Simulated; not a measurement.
C$_{3}$H$_{11}$NO$_{3}$Zr

Input

```
crystal:
  periodic: [false, false, false]
  atoms:
    - {symbol: C, position_ang: [2.105538, 0.234336, -1.186736]}
    - {symbol: C, position_ang: [1.476541, -0.005484, 0.178817]}
    - {symbol: N, position_ang: [0.108894, -0.480404, 0.132899]}
    - {symbol: C, position_ang: [-0.031677, -1.832327, -0.353717]}
    - {symbol: Zr, position_ang: [-1.459636, 0.676330, 0.713866]}
    - {symbol: O, position_ang: [-0.795009, 1.863122, 2.100205]}
    - {symbol: O, position_ang: [-2.088707, 1.755857, -0.779567]}
    - {symbol: O, position_ang: [-2.872410, -0.539276, 1.256006]}
    - {symbol: H, position_ang: [1.526039, 0.967858, -1.753139]}
    - {symbol: H, position_ang: [3.125284, 0.612800, -1.078327]}
    - {symbol: H, position_ang: [2.155564, -0.684118, -1.775582]}
    - {symbol: H, position_ang: [2.094978, -0.723091, 0.741773]}
    - {symbol: H, position_ang: [1.502342, 0.928520, 0.752177]}
    - {symbol: H, position_ang: [0.595971, -2.528744, 0.222351]}
    - {symbol: H, position_ang: [0.245307, -1.937756, -1.411242]}
    - {symbol: H, position_ang: [-1.067529, -2.167572, -0.253106]}
    - {symbol: H, position_ang: [-0.835415, 2.622468, 2.673608]}
    - {symbol: H, position_ang: [-2.027420, 2.009708, -1.695819]}
    - {symbol: H, position_ang: [-3.758644, -0.772239, 1.515532]}
basis:
  gaussian: {orbitals: def2-TZVPP}
hamiltonian: {xc: pbe0, dispersion: d4}
output: {orbitals: {seedname: orbitals}}
```

Command:

```sh
dft run in.yaml --threads 4 --pin off --events-out ev --progress --plain --max-ram 66560MiB --backend cuda --devices 0, --max-vram 37GiB
```

Geometry: PBE0-D4/def2-TZVP; core potentials replace the inner electrons of Zr.

All numbers below come from RKS PBE0-D4/def2-TZVPP.

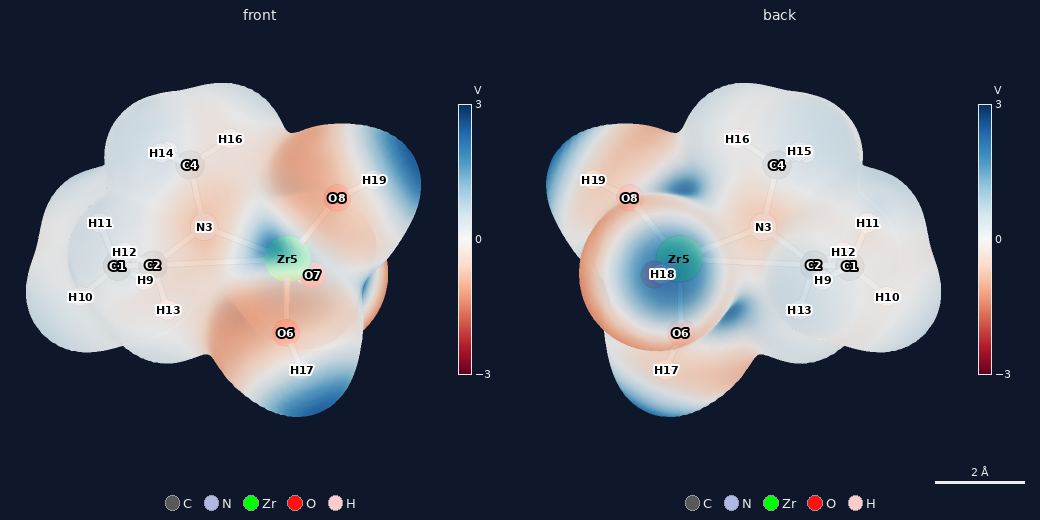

Figure 1. The electrostatic potential painted on the density surface at 0.002 e/bohr³, seen from the front and from behind; the colour scale runs from red (negative) to blue (positive).

Question: Which sites attract a positive test charge, and which a negative one?

Answer: A positive charge is drawn to the negative regions and a negative charge to the positive ones. The most negative region (about −1.3 V, or −30 kcal/mol for a unit charge) lies over O7, the most positive (about +2.3 V, or +53 kcal/mol for a unit charge) over Zr5, H17, H18 and H19. O7 is a likely acceptor of a hydrogen bond.

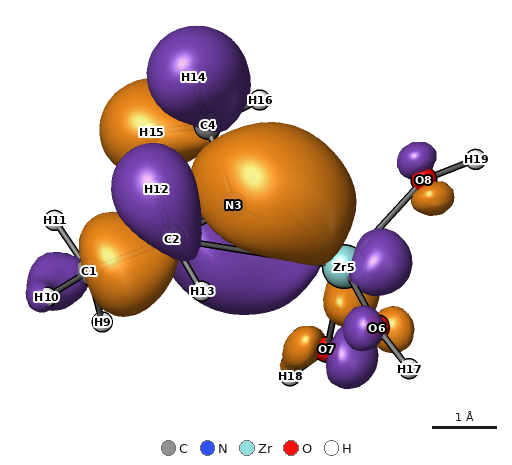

Figure 2. The HOMO at ±0.08 Å⁻³ᐟ² (orange and purple are the two phases), seen at a tilt.

Question: Where does this orbital lie, and at what energy?

Answer: It lies mainly on N3 (about 50 %), Zr5 (about 10 %), C4 (about 10 %) and C2 (about 5 %). Its energy is −6.10 eV.

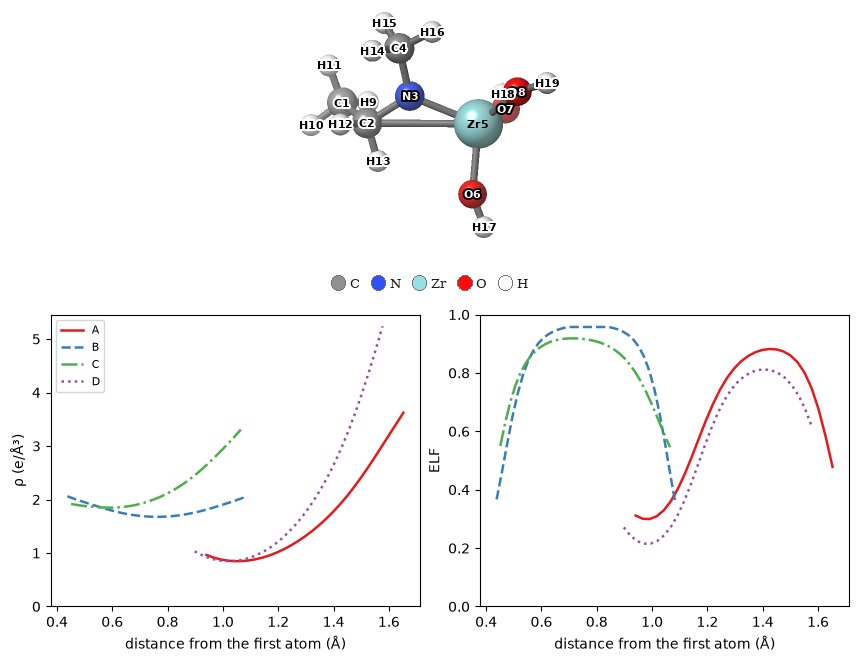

Figure 3. Electron density and ELF along straight lines between neighbouring atoms. The curves leave out the atomic cores. The structure is drawn too.

Question: Which curve belongs to which contact (C–C, C–N, Zr–N and Zr–O)? The first atom named is at distance zero.

Answer: Curve A: Zr–N (2.03 Å): ρ at the midpoint is about 0.86 e/Å³; the ELF peaks at about 0.90 in the valence shell of N, 0.6 Å from its nucleus, and drops to about 0.30 between the two atoms. Curve B: C–C (1.52 Å): ρ is about 1.7 e/Å³ halfway; the ELF peaks at about 0.95 between the atoms (a covalent bond). Curve C: C–N (1.44 Å): the density is about 1.9 e/Å³ at the midpoint; the ELF peaks at about 0.90 between the atoms: localised, covalent bonding. Curve D: Zr–O (1.94 Å): the density is about 0.88 e/Å³ at the midpoint; the ELF peaks at about 0.80 in the valence shell of O, 0.5 Å from its nucleus, and drops to about 0.20 between the two atoms.

Cost: the PBE0-D4/def2-TZVPP single point behind this (19 atoms in its input) took 6.5 s of wall time on one NVIDIA H100 GPU, with 4 threads of AMD EPYC 7R13. The host and GPU were shared, and the program was a development build.
